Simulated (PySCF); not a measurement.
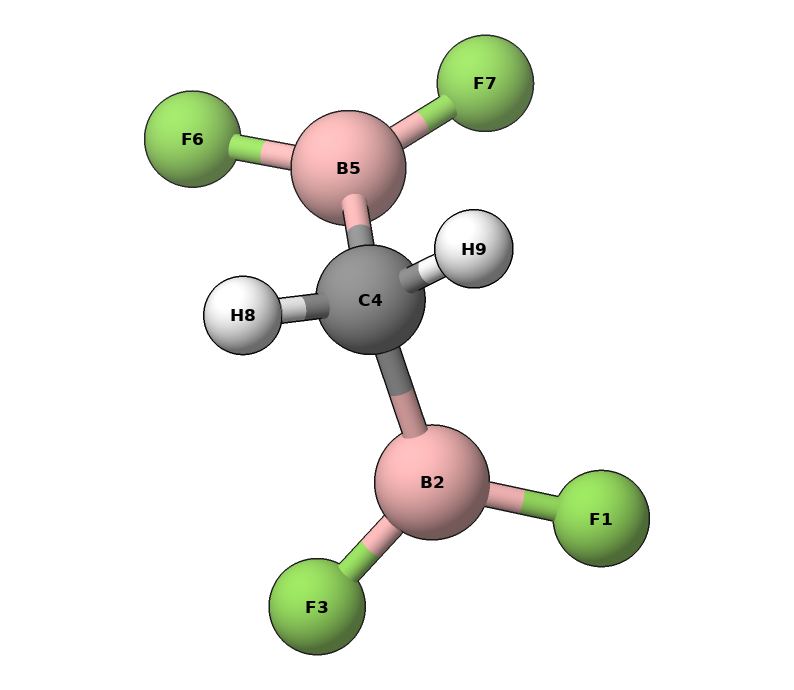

The geometry was computed by an optimisation with PBE0-D3(BJ)/def2-SVP. No frequency run is at hand to confirm it as a minimum. Electric field gradients from the ground-state density, PBE0/pcSseg-0 (PySCF 2.14.0), non-relativistic apart from any core potentials.

Give the largest field-gradient component, the quadrupole coupling constant and the asymmetry for 11B at B2 (Q = 40.59 mb), 11B at B5 (Q = 40.59 mb), 2H at H8 (Q = 2.86 mb), 2H at H9 (Q = 2.86 mb).

```
atom  V_zz (a.u.)  e²qQ/h (MHz)     η
  B2        0.286          2.72  0.90
  B5        0.286          2.72  0.89
  H8        0.298         0.201  0.01
  H9        0.298         0.200  0.01
```

Cost: the PBE0/pcSseg-0 NMR shielding run behind this (9 atoms in its input) took 3.2 s of wall time on one thread of Arm Neoverse V2, with a peak memory of 0.41 GiB. The host was shared, so the time is rough.
